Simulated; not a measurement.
# Calculations on BH4O2F

Part 1: Relaxation

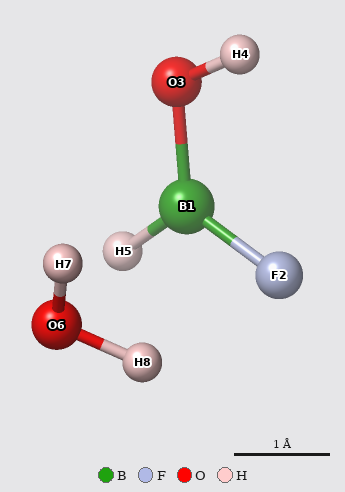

This is the input geometry for a relaxation of BH₄O₂F. Style: ball-and-stick. Shown from a free direction.

The run was meant to prepare an end point of a later path (reaction) calculation, from a guessed geometry; whether the relaxed structure still is that end point isn't judged here.

Level of theory: RKS r2SCAN-D4/def2-SVP.

Input file:
```yaml
crystal:
  periodic: [false, false, false]
  atoms:
    - { symbol: B, position_ang: [-0.105977, -0.30962, -0.129122] }
    - { symbol: F, position_ang: [-0.089864, -0.697162, 1.151621] }
    - { symbol: O, position_ang: [1.029851, -0.393112, -0.855055] }
    - { symbol: H, position_ang: [1.779858, -0.727236, -0.342793] }
    - { symbol: H, position_ang: [-1.143936, -0.031107, -0.658133] }
    - { symbol: O, position_ang: [0.011704, 2.017312, 1.042159] }
    - { symbol: H, position_ang: [0.97001, 2.144504, 1.068325] }
    - { symbol: H, position_ang: [-0.139746, 1.341122, 1.741498] }
basis:
  gaussian: { orbitals: def2-SVP }
hamiltonian:
  xc: r2scan
  dispersion: d4
relax:
  f_tol: 0.03
  max_steps: 50
```

Command:
```bash
dft run input.yaml --threads 2 --pin off --max-ram 3072MiB --backend cpu --events-out ev --progress --plain --runs-dir out
```

Q: What does the optimiser find from here?

A: After 8 accepted moves (9 points after the start) the energy has fallen by 0.060 eV. The largest force component goes from 0.62 to 0.021 eV/Å. The line search rejected the trial step at point 8 of the run, counted from 0. The atom that moves furthest after the best rigid fit is H7 (0.43 Å). By element the largest moves are H 0.43 Å, O 0.34 Å, F 0.22 Å, B 0.16 Å. Near-neighbour distances that change, for instance: B1–O6 2.608 → 2.117 Å, B1–F2 1.338 → 1.359 Å, B1–O3 1.351 → 1.370 Å, O6–H8 0.985 → 0.969 Å. Bond angles that change, for instance: B1–O3–H4 112.9° → 110.8°.

History of the run:

```
step  E − E(0), eV  largest force component, eV/Å      note
   0        0.0000                         0.6208          
   1       -0.0106                         0.8718          
   2       -0.0208                         0.7477          
   3       -0.0363                         0.5792          
   4       -0.0464                         0.3939          
   5       -0.0537                         0.2053          
   6       -0.0560                         0.3296          
   7       -0.0588                         0.1758          
   8       -0.0578                         0.2315  rejected
   9       -0.0604                         0.0211
```

The structure at the end:

```xyz
8

B    -0.1256   -0.1666   -0.0528
F    -0.2078   -0.8791    1.1015
O     1.0830   -0.1500   -0.6985
H     1.7542   -0.6159   -0.1814
H    -1.1268    0.0987   -0.6629
O    -0.0165    1.6936    0.9521
H     0.8755    1.9652    0.6897
H     0.0759    1.3989    1.8708
```

After the run, drawn alike:

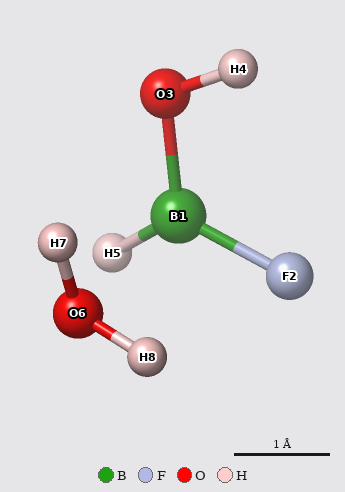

Part 2: Relaxation

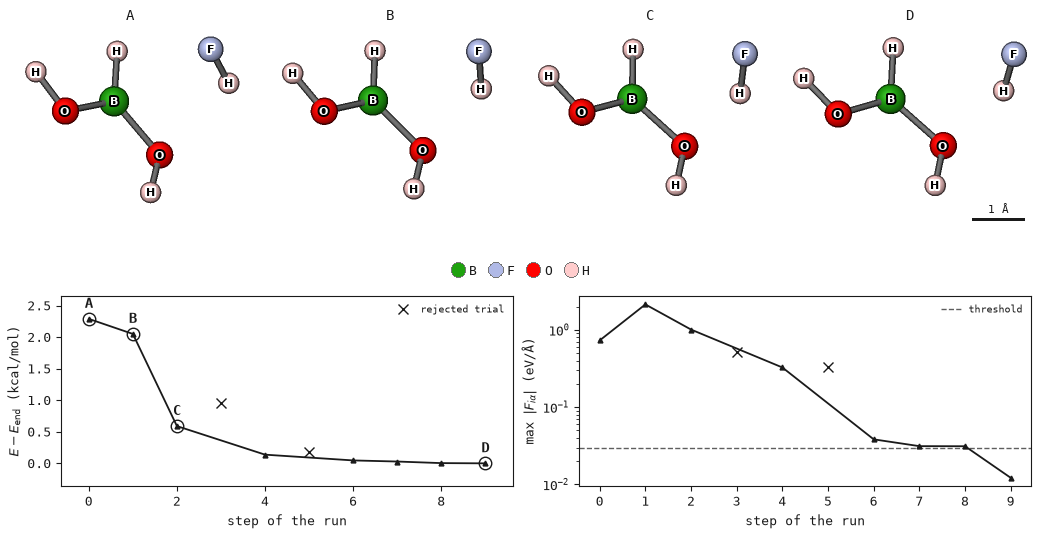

Frames of a relaxation of BH$_{4}$O$_{2}$F, marked on the history of the run. A ball-and-stick model, seen at a tilt.

The run was meant to prepare an end point of a later path (reaction) calculation, from a guessed geometry; whether the relaxed structure still is that end point isn't judged here.

The calculation used RKS r2SCAN-D4/def2-SVP.

The input:
```yaml
crystal:
  periodic: [false, false, false]
  atoms:
    - { symbol: B, position_ang: [0.111722, 0.462357, -0.204748] }
    - { symbol: F, position_ang: [-0.117778, -0.413711, 2.152365] }
    - { symbol: O, position_ang: [1.343426, 0.003945, -0.541636] }
    - { symbol: H, position_ang: [1.330955, -0.87978, -0.926608] }
    - { symbol: H, position_ang: [-0.915024, -0.11257, -0.46058] }
    - { symbol: O, position_ang: [0.026188, 1.722939, 0.370915] }
    - { symbol: H, position_ang: [0.916137, 2.087841, 0.490068] }
    - { symbol: H, position_ang: [-0.383726, 0.47368, 2.138724] }
basis:
  gaussian: { orbitals: def2-SVP }
hamiltonian:
  xc: r2scan
  dispersion: d4
relax:
  f_tol: 0.03
  max_steps: 50
```

Launched with:
```bash
dft run input.yaml --threads 2 --pin off --max-ram 3072MiB --backend cpu --events-out ev --progress --plain --runs-dir out
```

What happens along the run?

Answer. The atom that moves furthest after the best rigid fit is F2 (0.47 Å). By element the largest moves are F 0.47 Å, H 0.31 Å, O 0.26 Å, B 0.09 Å. Near-neighbour distances that change, for instance: B1–O6 1.388 → 1.374 Å, F2–H8 0.926 → 0.938 Å. After 7 accepted moves (9 points after the start) the energy has fallen by 2.29 kcal/mol. Largest force component: 0.73 eV/Å at the start, 0.012 eV/Å at the end. The line search rejected the trial steps at points 3, 5 of the run, counted from 0. The run took 6.6 s on 2 threads of AMD EPYC 9R45 96-Core Processor (Zen 5) (shared host), peak memory 0.17 GiB. From step 0 to 1: H8 moves most (0.20 Å), energy −0.24 kcal/mol. From step 1 to 2: F2 moves most (0.15 Å), energy −1.46 kcal/mol. From step 2 to 9: F2 moves most (0.18 Å), energy −0.59 kcal/mol.

Limits of the set-up: the start holds two separate molecules, 2.2 Å apart at their closest, whose relative position is a soft coordinate.

Part 3: Path

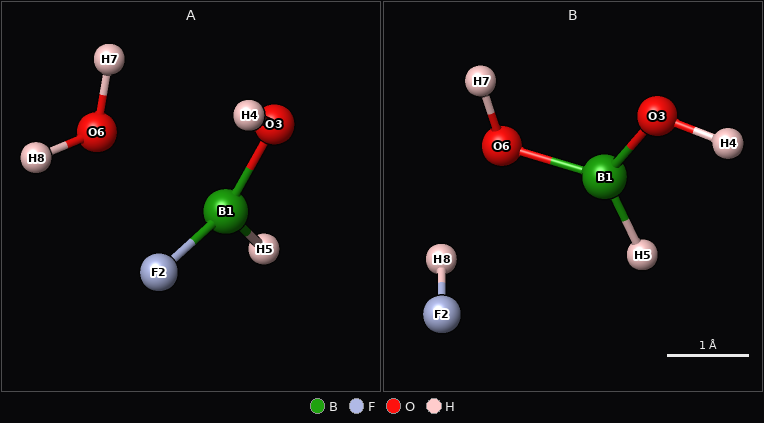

The two relaxed end points of a path for BH4O2F. Style: ball-and-stick. Shown at a tilt.

Computed with RKS r2SCAN-D4/def2-SVP.

Set-up: 7 movable images; climbing image; force threshold 0.03 eV/Å; iteration limit 60.

Start:
```xyz
8

B    -0.1235   -0.1685   -0.0523
F    -0.2052   -0.8792    1.1032
O     1.0859   -0.1498   -0.6965
H     1.7576   -0.6129   -0.1778
H    -1.1247    0.0931   -0.6641
O    -0.0206    1.6938    0.9495
H     0.8710    1.9673    0.6877
H     0.0715    1.4009    1.8688
```

End:
```xyz
8

B     0.2105    0.4179   -0.2565
F    -0.5594   -0.2236    2.4074
O     1.4648    0.0332   -0.5970
H     1.4851   -0.7627   -1.1411
H    -0.7928   -0.1337   -0.6286
O     0.0729    1.5253    0.5459
H     0.9383    1.9071    0.7608
H    -0.5075    0.5812    1.9277
```

> What barrier does the band find between them, and by what path?

Forward barrier 17.8 kcal/mol, backward barrier 15.2 kcal/mol, with image 4 at the top; the reaction energy is +2.6 kcal/mol. Breaking: B1–F2 (1.36 → 1.71 at the top → 2.85 Å), O6–H8 (0.97 → 1.22 at the top → 1.77 Å). Forming: B1–O6 (2.12 → 1.51 at the top → 1.37 Å), F2–H8 (2.42 → 1.16 at the top → 0.94 Å). The band converged in 13 iterations, with a climbing image at the top.

Energies of the converged images:

```
image  path (Å)  E (kcal/mol)
    0      0.00           0.0
    1      0.53           1.7
    2      1.06           2.4
    3      1.60           4.5
    4      2.13          17.8
    5      2.47          10.6
    6      2.81           4.3
    7      3.15           2.8
    8      3.49           2.6
```

The geometry at the top of the path:

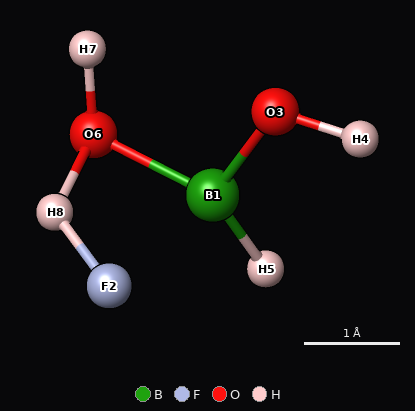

The run took 55 s on 2 threads of AMD EPYC 9R45 96-Core Processor (Zen 5), on a shared host, peak memory 0.17 GiB.
